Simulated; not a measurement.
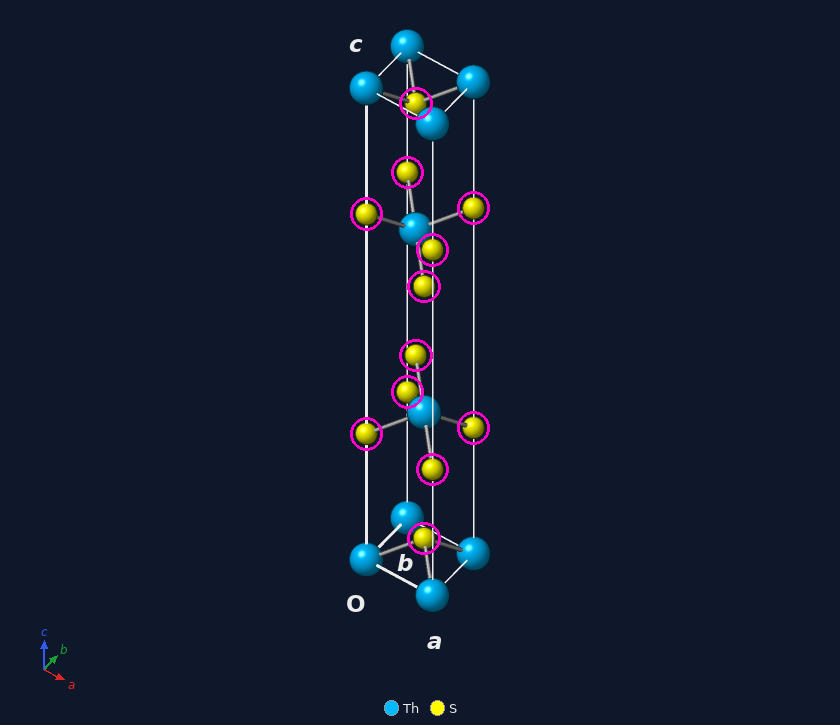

Crystal: ThS₂, coordinates from a relaxation at fixed volume with DFT PBEsol, scalar-relativistic, plane waves, PAW; the starting structure was generated, so it need not be a known form of this composition. One unit cell; the ringed atoms, with their copies on corners, edges and faces, form one crystallographic orbit. The drawing is computed from the coordinates (standard cell, symmetry found to 0.002 Å).

a = 4.206 Å, b = 4.206 Å, c = 20.178 Å, α = 90.00°, β = 90.00°, γ = 120.00°; space group R-3m (No. 166, hexagonal axes).

> Which Wyckoff position do the ringed atoms fill?

S on 6c, site symmetry 3m: 36 operations a cell over 6 that keep the site give 6 atoms, with 1 free parameter.

> One of them lies at (1/3, 2/3, 0.934). List the coordinates of all.

(1/3, 2/3, 0.934); (0, 0, 0.733); (0, 0, 0.267); (2/3, 1/3, 0.066); (2/3, 1/3, 0.600); (1/3, 2/3, 0.400).

Timing: the PBEsol fixed-volume relaxation behind this (3 atoms in its input) took 6 s (wall time) on 4 threads (processor not recorded). The program was a development build.
